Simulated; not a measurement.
# Be3As2: a closer look at a trial structure, part 2 of 2

This session takes a relaxed cell of Be3As2 and sets out to compute bands, density of states and charges, tighten the relaxation and compute its phonons.

DFT PBE, scalar-relativistic, plane waves, PAW. The steps go on from the part before.

### 5 Changing settings: chi_scale 0.1, f_tol 0.1, max_displacement 0.5

input.yaml reads:

```yaml
crystal:
  lattice:
    - [3.0928972481, -1.9736647481, -0.0001545195]
    - [3.0928972481, 1.9736647481, -0.0001545195]
    - [-1.2496147135, 0.0, 5.896043161]
  atoms:
    - { symbol: Be, position: [0.6870296015, 0.599644279, 0.3763650895] }
    - { symbol: Be, position: [0.7645679743, 0.2354320257, 0.0] }
    - { symbol: Be, position: [0.400355721, 0.3129703985, 0.6236349105] }
    - { symbol: As, position: [0.3431569506, 0.1949616021, 0.2356850889] }
    - { symbol: As, position: [0.8050383979, 0.6568430494, 0.7643149111] }
basis:
  ecutwfc: 420
kpoints:
  mp_grid: { grid: [10, 10, 6] }
hamiltonian:
  xc: pbe
scf:
  occupations: { method: fixed }
  initial_density: { chi_scale: 0.1 }
output:
  forces: true
  eigenvalues: true
  stress: true
relax:
  adjacent_minimum: "off"
  f_tol: 0.1
  max_steps: 60
  cell: { stress_tol: 0.01 }
  max_displacement: 0.5
```

Command:

```sh
$ dft run input.yaml --threads 1 --pin off --max-ram 3072MiB --backend cpu --events-out ev --progress --plain --runs-dir out
```

The log of the run, cut to the lines that bear on the results:

```text
Warning: RAYON_NUM_THREADS=1 ignored (pool sized by the plan → 1); use --threads N
[...]
Pseudopotentials: kind: paw
Pseudopotential: Be, paw, valence charge 2, recommended cutoff 420 eV (normal), Be.paw
Pseudopotential: As, paw, valence charge 15, recommended cutoff 420 eV (normal), As.paw
Functional definition: PBE
[...]
Crystal: 5 atoms, lattice volume = 71.982 Å³
Basis set: ecut = 420 eV, 1415 PW (Γ), exchange–correlation on 50×50×90 points (8 copies of the dense FFT grid, shifted against one another)
Bands: 23, of which v1, the nominal top of the filled ones, is band 18 counted from 1 (17 counted from 0)
Symmetry: 2 space group operations
Space group: C2 (ITA 5), of the structure as read, at distance tolerance 4.2e-5 Å
k-points: 172 of 600 (time reversal used)
[...]
  P = ⅓ Tr σ = -0.0004 GPa (-0.004 kbar)
--- Band table (eV; the first three rows and the last of 172) ---
[... band rows left out ...]
[...]
--- Relaxed structure (3 steps of the walk, 3 accepted, 1 SCFs on fresh bases) ---
  F+E_penalty+E_count = -9990.89769033 eV   max|allowed force component| = 4.861e-4 eV/Å   (the final SCF, on the basis selected at the relaxed cell)
  cell:  # Å, volume = 71.9892 Å³
    - [3.0931781236407363, -1.9739160799442386, -0.0002840803734549432]
    - [3.0931781236407363, 1.9739160799442386, -0.0002840803734549433]
    - [-1.2499752119844076, -1.4666046997824355e-19, 5.8953826609620545]
  atoms:
    - { symbol: Be, position: [0.6869826081352741, 0.5996088679797618, 0.37632959488828016] }
    - { symbol: Be, position: [0.7645012875787591, 0.23549871242124087, -6.776263578034403e-21] }
    - { symbol: Be, position: [0.4003911320202382, 0.31301739186472577, 0.6236704051117199] }
    - { symbol: As, position: [0.34315319102551073, 0.1948795734597821, 0.23567341892032667] }
    - { symbol: As, position: [0.8051204265402176, 0.6568468089744892, 0.7643265810796732] }
```

Run time: 46 s. Hardware: 1 thread of Intel Xeon 6975P-C (Granite Rapids), shared host; peak memory 0.51 GiB.

```
    run     ending  energy change  pressure (GPa)  gap (eV)  force (eV/Å)  cycles  time
 step 4  converged              0             0.0      0.37          0.00      20  46 s
variant  converged   0.0 meV/atom             0.0      0.37          0.00      21  46 s
```

The changed start, convergence setting and walk settings doesn't alter the result here (within 0.5 meV/atom).

### 6 Force constants and dispersion

input.yaml reads:

```yaml
crystal:
  lattice:
    - [3.0931758549, -1.973916169, -0.0002884779]
    - [3.0931758549, 1.973916169, -0.0002884779]
    - [-1.2499826784, 0.0, 5.8953846202]
  atoms:
    - { symbol: Be, position: [0.6869824751, 0.5996071939, 0.3763304196] }
    - { symbol: Be, position: [0.7644973819, 0.2355026181, 0.0] }
    - { symbol: Be, position: [0.4003928061, 0.3130175249, 0.6236695804] }
    - { symbol: As, position: [0.3431528949, 0.1948769127, 0.2356733412] }
    - { symbol: As, position: [0.8051230873, 0.6568471051, 0.7643266588] }
basis:
  ecutwfc: 420
kpoints:
  mp_grid: { grid: [10, 10, 6] }
hamiltonian:
  xc: pbe
scf:
  occupations: { method: fixed }
output:
  eigenvalues: true
phonons:
  method: dfpt
  dielectric: true
  rigid_motions: translations
  eigenvectors: true
  qmesh: [2, 2, 1]
  temperatures: { t_max: 1000, t_step: 100 }
  qpath:
    path:
      - [[0.0, 0.0, 0.0], [-0.35639059, 0.35639059, 0.0]]
      - [[-0.64360941, -0.35639059, 0.0], [-0.5, -0.5, 0.0], [0.0, 0.0, 0.0], [-0.5, -0.5, 0.5], [-0.66627206, -0.33372794, 0.5]]
      - [[-0.33372794, 0.33372794, 0.5], [0.0, 0.0, 0.5], [0.0, 0.0, 0.0]]
      - [[-0.5, 0.0, 0.5], [0.0, 0.0, 0.0], [-0.5, 0.0, 0.0]]
    npoints: 8
```

Command:

```sh
$ dft run input.yaml --threads 1 --pin off --max-ram 3072MiB --backend cpu --events-out ev --progress --plain --runs-dir out
```

The log of the run, cut to the lines that bear on the results:

```text
Warning: phonons: the dynamical matrix that this run interpolates holds no multipole term above the dipole-dipole one, and a site of this crystal is no centre of inversion, so its interpolated transverse optical and acoustic branches and sound speeds can stay off near Gamma, and the [...]
Warning: RAYON_NUM_THREADS=1 ignored (pool sized by the plan → 1); use --threads N
[...]
Pseudopotentials: kind: paw
Pseudopotential: Be, paw, valence charge 2, recommended cutoff 420 eV (normal), Be.paw
Pseudopotential: As, paw, valence charge 15, recommended cutoff 420 eV (normal), As.paw
Functional definition: PBE
[...]
Crystal: 5 atoms, lattice volume = 71.989 Å³
Basis set: ecut = 420 eV, 1415 PW (Γ), exchange–correlation on 50×50×90 points (8 copies of the dense FFT grid, shifted against one another)
Bands: 23, of which v1, the nominal top of the filled ones, is band 18 counted from 1 (17 counted from 0)
Symmetry: 2 space group operations
k-points: 304 of 600 (irreducible under 1 space group operation, time reversal used)
[...]
WARN: field response: ε∞ stands inside a basis, on 10×10×6 points; the force constants stand on the 10×10×6 k-mesh, whose period is 12.15 times the interband length at k = (0.0000, 0.0000, 0.0000), direct gap 1.543 eV, under 14: take them and everything formed from them as unconverged, [...]
        585.09      1             0.2911
--- Phonons (arbitrary-q DFPT): 3 irreducible q on the 2×2×1 mesh ---
  q = [0.0000, 0.0000, 0.0000] (star 1, of the zone-centre solve; hermiticity 1.60e-7, symmetrization 3.88e-8): -0.00 -0.00 -0.00 70.04 103.48 207.70 298.58 312.58 347.65 376.01 428.50 443.93 507.67 525.53 584.86
  q = [0.0000, -0.5000, 0.0000] (star 2, 15 solved perturbations on 304 of 600 k-point pairs; hermiticity 1.57e-7, symmetrization 2.93e-14): 102.89 126.98 139.53 166.23 177.76 190.66 286.47 324.08 350.33 394.04 433.86 448.82 486.09 497.65 545.31
  q = [-0.5000, -0.5000, 0.0000] (star 1, 9 solved perturbations in 2340 linear systems a pass and spin channel, the states on 304 of 600 k-point pairs; hermiticity 1.23e-7, symmetrization 4.12e-12): 82.85 96.83 102.99 114.74 185.63 216.58 292.36 354.92 388.56 394.86 434.87 461.38 486.54 [...]
  sum rule: each row above includes the acoustic sum rule's correction from the zone centre's row sums; it moved no ω² by more than (1.30 cm⁻¹)²
  mesh force constants: q→R imaginary residual 0.00e0; ASR residual 5.403e-5 → 0.000e0 eV/Å²; symmetrization residual 1.599e-14 eV/Å²
  interpolated dispersion: 78 rows × 15 modes
  density of states and harmonic sums: on the 20×20×11 q-mesh, interpolated from the force constants of a 2×2×1 supercell (with the dipole–dipole term)
  largest difference from the sums on the solved wave vectors: F 1.34e-1 eV, S 1.93e-4 and C_V 5.92e-5 eV/K
[...]
```

It took 16 min on 1 thread of Intel Xeon 6975P-C (Granite Rapids), shared host; peak memory 2.4 GiB.

From phbands.tsv, interpolated from the 2×2×1 mesh, the frequencies at the labelled points (cm⁻¹; i: imaginary):

```
point                                                  frequencies
    C   92 127 140 149 176 209 284 343 384 389 437 456 482 527 528
   C2   92 127 140 149 176 209 284 343 384 389 437 456 482 527 528
   Y2    83 97 103 115 186 217 292 355 389 395 435 461 486 546 554
   M2   92 106 107 139 181 196 329 340 360 370 463 467 503 512 568
    D  117 133 152 163 169 190 305 338 353 362 459 471 492 502 527
   D2  117 133 152 163 169 190 305 338 353 362 459 471 492 502 527
    A     56i 44 49 99 163 176 298 317 351 371 423 489 510 554 570
   L2   84 120 134 152 188 215 288 331 345 370 428 472 493 509 529
   V2  103 127 140 166 178 191 286 324 350 394 434 449 486 498 545
```

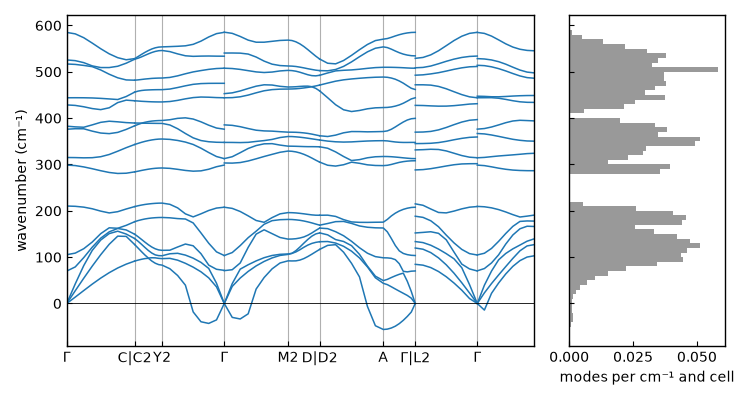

Phonon dispersion and density of states; imaginary frequencies are drawn below zero; the LO field is included.

With imaginary modes the harmonic sums leave part of the spectrum out, so they are not quoted.

### 7 Outcome

This closing draws on all 2 parts.

```
                                                quantity                          value
                                                     gap  0.34 eV, indirect on the path
                                           Bader charges  Be +1.49 to +1.51, As -2.25 e
highest frequency on the q mesh (Γ without the LO field)                       585 cm⁻¹
```

What this shows: It has a gap of 0.34 eV, with the valence top at Γ and the conduction bottom between C2 and Y2 on the path. Of the projected weight, the top eV of the valence band is As 4p (97 %). Bader charges reach 2.2 e, yet ELF peaks on the Be–As line (0.89): the bond is polar, with a covalent part. On the 2×2×1 q mesh all modes are real. Between the mesh points the interpolation dips to 56i cm⁻¹, which a finer mesh would have to confirm. The q mesh is coarse, so values between its points are rough.
